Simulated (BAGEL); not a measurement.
# One shape, several levels: doublet [CH7FSi2]+

Aim: a comparison of 3 runs (UHF/STO-3G, UHF/3-21G, ROHF/6-31G*) of doublet [CH7FSi2]+. 

Program for the calculation: BAGEL 1.2.2.

### Step 1. The system as given

[CH7FSi2]+: 11 atoms, total charge +1, spin state doublet. SMILES of the parent species: `F[SiH2]C[SiH3]`. The shape is that of a PBE0-D4/def2-TZVP optimisation. This is one conformer, not always the lowest. That shape belongs to the parent species and isn't relaxed for this state.

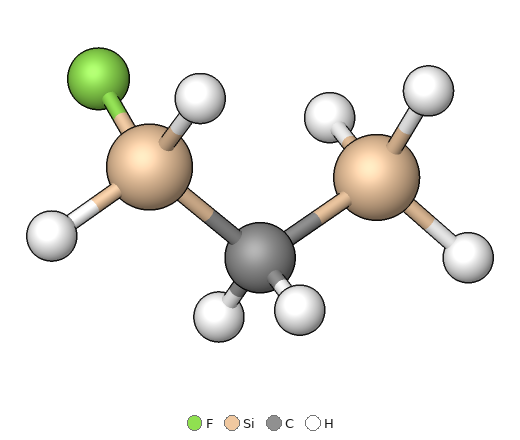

Viewed from a chosen angle; fluorine green, silicon light orange, carbon grey, hydrogen white.

### Step 2. A single-point energy at UHF/STO-3G (density fitting with cc-pvqz-jkfit) (run 1)

input.json reads:

```json
{ "bagel" : [

{
  "title" : "molecule",
  "basis" : "sto-3g",
  "df_basis" : "cc-pvqz-jkfit",
  "angstrom" : true,
  "geometry" : [
    { "atom" : "F", "xyz" : [   -1.629100,    1.667400,    0.202000 ] },
    { "atom" : "Si", "xyz" : [   -0.069200,    1.498400,    0.534400 ] },
    { "atom" : "C", "xyz" : [    0.349200,   -0.305900,    0.605500 ] },
    { "atom" : "Si", "xyz" : [   -0.157200,   -1.306900,   -0.899700 ] },
    { "atom" : "H", "xyz" : [    0.694000,    2.172900,   -0.545000 ] },
    { "atom" : "H", "xyz" : [    0.175700,    2.177500,    1.831400 ] },
    { "atom" : "H", "xyz" : [    1.437100,   -0.385200,    0.722600 ] },
    { "atom" : "H", "xyz" : [   -0.101300,   -0.751100,    1.498900 ] },
    { "atom" : "H", "xyz" : [   -1.636400,   -1.388400,   -0.995700 ] },
    { "atom" : "H", "xyz" : [    0.369900,   -0.665700,   -2.134100 ] },
    { "atom" : "H", "xyz" : [    0.392600,   -2.686000,   -0.812200 ] }
  ]
},
{
  "title" : "uhf",
  "charge" : 1,
  "nopen" : 1
},
{
  "title" : "print",
  "file" : "orbitals.molden",
  "orbitals" : true
}

]}
```

Started as:

```bash
$ BAGEL_NUM_THREADS=1 BAGEL input.json > input.out
```

The log of the run:

```text
* using 1 threads per process

  ===============================================================
  ===============================================================

  *** Geometry ***

  { "atom" : "F", "xyz" : [     -3.078553,      3.150929,      0.381725 ] },
  { "atom" : "Si", "xyz" : [     -0.130769,      2.831566,      1.009870 ] },
  { "atom" : "C", "xyz" : [      0.659892,     -0.578067,      1.144229 ] },
  { "atom" : "Si", "xyz" : [     -0.297065,     -2.469683,     -1.700187 ] },
  { "atom" : "H", "xyz" : [      1.311470,      4.106186,     -1.029901 ] },
  { "atom" : "H", "xyz" : [      0.332025,      4.114879,      3.460844 ] },
  { "atom" : "H", "xyz" : [      2.715725,     -0.727923,      1.365516 ] },
  { "atom" : "H", "xyz" : [     -0.191429,     -1.419373,      2.832510 ] },
  { "atom" : "H", "xyz" : [     -3.092348,     -2.623696,     -1.881600 ] },
  { "atom" : "H", "xyz" : [      0.699010,     -1.257991,     -4.032865 ] },
  { "atom" : "H", "xyz" : [      0.741906,     -5.075804,     -1.534836 ] },

  Number of auxiliary basis functions:      865

  Since a DF basis is specified, we compute 2- and 3-index integrals:
    o Being stored without compression. Storage requirement is 0.008 GB

  Number of basis functions:       35
  Number of electrons      :       50

    * METHOD: MOLECULE                             0.54

  *** Open-shell HF ***

  === Nuclear Repulsion ===
   223.3244812765

      * DIIS with orbital gradients will be used.

  === UHF iteration (sto-3g) ===
      0       -710.32020207          0.02958762           0.11
      1       -710.42422730          0.01343764           0.10
      2       -710.44162091          0.00579300           0.08
      3       -710.44552088          0.00104554           0.08
      4       -710.44613282          0.00052603           0.08
      5       -710.44633251          0.00033161           0.08
[... 20 lines of this table left out ...]
     26       -710.44650834          0.00000001           0.09
     27       -710.44650834          0.00000001           0.08
    * SCF iteration converged.

    * S^2 (UHF) is 0.7690

    * Permanent dipole moment:
           (   -0.995257,     0.339490,    -0.624337) a.u.

    * METHOD: UHF                                  2.42

    * METHOD: PRINT                                0.00

  ===============================================================
```

It took 3.3 s on 1 thread of Intel Xeon 6975P-C (Granite Rapids), shared host; peak memory 0.097 GiB.

### Step 3. A single-point energy at UHF/3-21G (density fitting with cc-pvqz-jkfit) (run 2)

job.json reads:

```json
{ "bagel": [

{
  "title": "molecule",
  "basis": "3-21g",
  "df_basis": "cc-pvqz-jkfit",
  "angstrom": true,
  "geometry": [
    { "atom": "F", "xyz": [   -1.629100,    1.667400,    0.202000 ] },
    { "atom": "Si", "xyz": [   -0.069200,    1.498400,    0.534400 ] },
    { "atom": "C", "xyz": [    0.349200,   -0.305900,    0.605500 ] },
    { "atom": "Si", "xyz": [   -0.157200,   -1.306900,   -0.899700 ] },
    { "atom": "H", "xyz": [    0.694000,    2.172900,   -0.545000 ] },
    { "atom": "H", "xyz": [    0.175700,    2.177500,    1.831400 ] },
    { "atom": "H", "xyz": [    1.437100,   -0.385200,    0.722600 ] },
    { "atom": "H", "xyz": [   -0.101300,   -0.751100,    1.498900 ] },
    { "atom": "H", "xyz": [   -1.636400,   -1.388400,   -0.995700 ] },
    { "atom": "H", "xyz": [    0.369900,   -0.665700,   -2.134100 ] },
    { "atom": "H", "xyz": [    0.392600,   -2.686000,   -0.812200 ] }
  ]
},
{
  "title": "uhf",
  "charge": 1,
  "nopen": 1
},
{
  "title": "print",
  "file": "orbitals.molden",
  "orbitals": true
}

]}
```

Started as:

```bash
$ BAGEL_NUM_THREADS=1 BAGEL job.json > job.out
```

The log of the run:

```text
* using 1 threads per process

  ===============================================================
  ===============================================================

  *** Geometry ***

  { "atom" : "F", "xyz" : [     -3.078553,      3.150929,      0.381725 ] },
  { "atom" : "Si", "xyz" : [     -0.130769,      2.831566,      1.009870 ] },
  { "atom" : "C", "xyz" : [      0.659892,     -0.578067,      1.144229 ] },
  { "atom" : "Si", "xyz" : [     -0.297065,     -2.469683,     -1.700187 ] },
  { "atom" : "H", "xyz" : [      1.311470,      4.106186,     -1.029901 ] },
  { "atom" : "H", "xyz" : [      0.332025,      4.114879,      3.460844 ] },
  { "atom" : "H", "xyz" : [      2.715725,     -0.727923,      1.365516 ] },
  { "atom" : "H", "xyz" : [     -0.191429,     -1.419373,      2.832510 ] },
  { "atom" : "H", "xyz" : [     -3.092348,     -2.623696,     -1.881600 ] },
  { "atom" : "H", "xyz" : [      0.699010,     -1.257991,     -4.032865 ] },
  { "atom" : "H", "xyz" : [      0.741906,     -5.075804,     -1.534836 ] },

  Number of auxiliary basis functions:      865

  Since a DF basis is specified, we compute 2- and 3-index integrals:
    o Being stored without compression. Storage requirement is 0.023 GB

  Number of basis functions:       58
  Number of electrons      :       50

    * METHOD: MOLECULE                             0.54

  *** Open-shell HF ***

  === Nuclear Repulsion ===
   223.3244812765

      * DIIS with orbital gradients will be used.

  === UHF iteration (3-21g) ===
      0       -714.92469476          0.03683428           0.15
      1       -715.03432148          0.02254920           0.15
      2       -715.05948341          0.01408360           0.15
      3       -715.07250219          0.00194268           0.14
      4       -715.07515933          0.00131749           0.15
      5       -715.07688573          0.00068407           0.14
[... 26 lines of this table left out ...]
     32       -715.07783175          0.00000001           0.15
     33       -715.07783175          0.00000001           0.15
    * SCF iteration converged.

    * S^2 (UHF) is 0.7699

    * Permanent dipole moment:
           (   -1.546165,     1.035372,    -0.678380) a.u.

    * METHOD: UHF                                  5.21

    * METHOD: PRINT                                0.00

  ===============================================================
```

Wall time 6 s (1 thread of Intel Xeon 6975P-C (Granite Rapids), shared host); peak memory 0.14 GiB.

### Step 4. The energy at ROHF/6-31G(d) (density fitting with cc-pvqz-jkfit, spherical functions) (run 3)

Edit input.json of step 2 so:

```diff
@@ -4,3 +4,3 @@
   "title" : "molecule",
-  "basis" : "sto-3g",
+  "basis" : "6-31gs.json",
   "df_basis" : "cc-pvqz-jkfit",
@@ -22,3 +22,3 @@
 {
-  "title" : "uhf",
+  "title" : "rohf",
   "charge" : 1,
```

The basis set 6-31G* is read from a file made from the Basis Set Exchange's data (not shown).

Started as:

```bash
$ BAGEL_NUM_THREADS=1 BAGEL input.json > input.out
```

The log of the run:

```text
* using 1 threads per process

  ===============================================================
  ===============================================================

  *** Geometry ***

  { "atom" : "F", "xyz" : [     -3.078553,      3.150929,      0.381725 ] },
  { "atom" : "Si", "xyz" : [     -0.130769,      2.831566,      1.009870 ] },
  { "atom" : "C", "xyz" : [      0.659892,     -0.578067,      1.144229 ] },
  { "atom" : "Si", "xyz" : [     -0.297065,     -2.469683,     -1.700187 ] },
  { "atom" : "H", "xyz" : [      1.311470,      4.106186,     -1.029901 ] },
  { "atom" : "H", "xyz" : [      0.332025,      4.114879,      3.460844 ] },
  { "atom" : "H", "xyz" : [      2.715725,     -0.727923,      1.365516 ] },
  { "atom" : "H", "xyz" : [     -0.191429,     -1.419373,      2.832510 ] },
  { "atom" : "H", "xyz" : [     -3.092348,     -2.623696,     -1.881600 ] },
  { "atom" : "H", "xyz" : [      0.699010,     -1.257991,     -4.032865 ] },
  { "atom" : "H", "xyz" : [      0.741906,     -5.075804,     -1.534836 ] },

  Number of auxiliary basis functions:      865

  Since a DF basis is specified, we compute 2- and 3-index integrals:
    o Being stored without compression. Storage requirement is 0.042 GB

  Number of basis functions:       78
  Number of electrons      :       50

    * METHOD: MOLECULE                             0.65

  *** Open-shell HF ***

  === Nuclear Repulsion ===
   223.3244812765

      * DIIS with orbital gradients will be used.

  === ROHF iteration (6-31gs.json) ===
      0       -718.67836446          0.03472100           0.22
      1       -718.81149815          0.02136896           0.21
      2       -718.84845605          0.01353975           0.21
      3       -718.87176090          0.00235249           0.21
      4       -718.87699058          0.00180584           0.22
      5       -718.88126921          0.00099989           0.22
[... 28 lines of this table left out ...]
     34       -718.88301572          0.00000001           0.21
     35       -718.88301572          0.00000001           0.21
    * SCF iteration converged.

    * S^2 (ROHF) is 0.7500

    * Permanent dipole moment:
           (   -1.442227,     1.047051,    -0.655024) a.u.

    * METHOD: ROHF                                 8.07

    * METHOD: PRINT                                0.01

  ===============================================================
```

Run time: 9 s. Hardware: 1 thread of Intel Xeon 6975P-C (Granite Rapids), shared host; peak memory 0.18 GiB.

### Step 5. All runs side by side

```tsv
run	level	energy (Eh)	⟨S²⟩	wall time
1	UHF/STO-3G (density fitting with cc-pvqz-jkfit)	-710.446508	0.769	3.3 s
2	UHF/3-21G (density fitting with cc-pvqz-jkfit)	-715.077832	0.770	6 s
3	ROHF/6-31G* (density fitting with cc-pvqz-jkfit, spherical functions)	-718.883016	0.750	9 s
```

### Step 6. What came out

| quantity | value |
| --- | --- |
| run 3: total energy | -718.88302 Eh |
| run 3: ⟨S²⟩ | 0.750 |

**Reading.** In run 1 the basis is minimal, so the values are rough. All runs together took 18 s, the longest 9 s.
